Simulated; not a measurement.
# GeH2S2: active-space calculation in Python

Wanted for GeH2S2: an active-space calculation.

Computed with the Python package of the program. Level of theory: SC-NEVPT2/def2-SVP.

## Step 1: The system

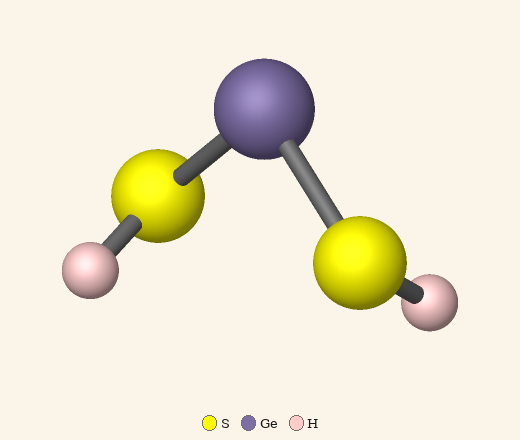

The starting structure, viewed from a chosen angle; sulfur yellow, germanium purple, hydrogen pink.

The script holds or builds the structure itself.

## Step 2: The script

Contents of run_cas.py:

```python
'''Active-space calculation on GeH2S2.'''

import dft as az
from ase import Atoms

atoms = Atoms(['S', 'Ge', 'S', 'H', 'H'], positions=[
    (-1.3908, -0.6674, -0.9166),
    (-0.5334, 1.1557, 0.0365),
    (1.3964, 0.5999, 0.9072),
    (-1.3538, -1.335, 0.2752),
    (1.9314, 0.1731, -0.3438),
])
molecule = az.Crystal.molecule_from_ase(atoms)

calculation = (
    molecule.calculation()
    .basis(gaussian='def2-SVP')
    .correlation(active_electrons=6, active_orbitals=7)
)
for method in ['sc_nevpt2']:
    r = (calculation if method is None else calculation.correlation(method)).run(threads=1).report
    space = r['configurations']
    state = space['states'][0]
    print(method or 'casscf', f'total {r["free_energy_ev"] / 27.211386246:.6f} Ha, active-space state {state["energy"]["hartree"]:.6f} Ha, mean field {r["reference_energy_ev"] / 27.211386246:.6f} Ha')
    print('  determinants', state['n_determinants'], ' natural occupations', [round(n, 3) for n in space['natural_occupations']])
```

## Step 3: The calls as engine input

The engine receives this input:

```yaml
crystal:
  periodic: [false, false, false]
  atoms:
    - { symbol: S, position_ang: [-1.3908, -0.6674, -0.9166] }
    - { symbol: Ge, position_ang: [-0.5334, 1.1557, 0.0365] }
    - { symbol: S, position_ang: [1.3964, 0.5999, 0.9072] }
    - { symbol: H, position_ang: [-1.3538, -1.335, 0.2752] }
    - { symbol: H, position_ang: [1.9314, 0.1731, -0.3438] }
basis:
  gaussian:
    orbitals: def2-SVP
correlation:
  method: sc_nevpt2
  active_space:
    window:
      electrons: 6
      orbitals: 7
```

## Step 4: The run

Run with:

```console
$ python run_cas.py
```

Standard output:

```text
sc_nevpt2 total -2871.569536 Ha, active-space state -2871.155492 Ha, mean field -2871.097099 Ha
  determinants 1225  natural occupations [1.975, 1.97, 1.919, 0.064, 0.03, 0.025, 0.017]
```

Run time: 26 s. Hardware: 1 thread of Arm Neoverse V1, shared host; peak memory 0.27 GiB.

## Step 5: The run's own record

From the engine's report, whether the script printed it or not:

| item | value |
| --- | --- |
| SCF cycles in all | 11 |
| orbitals | 78 |
| total energy (eV) | -78139.38778 |

## Step 6: Outcome

| quantity | value |
| --- | --- |
| total energy | -78139.3878 eV |
| natural occupations | 1.975, 1.97, 1.919, 0.064, 0.03, 0.025, 0.017 |

What this shows: The natural occupations stay near whole numbers, so one determinant describes the state well. The geometry is a force-field or estimated start, not a minimum of this method, and the basis set is short of its limit. The active space starts as a window about the frontier orbitals and is then optimised, not chosen by chemistry.
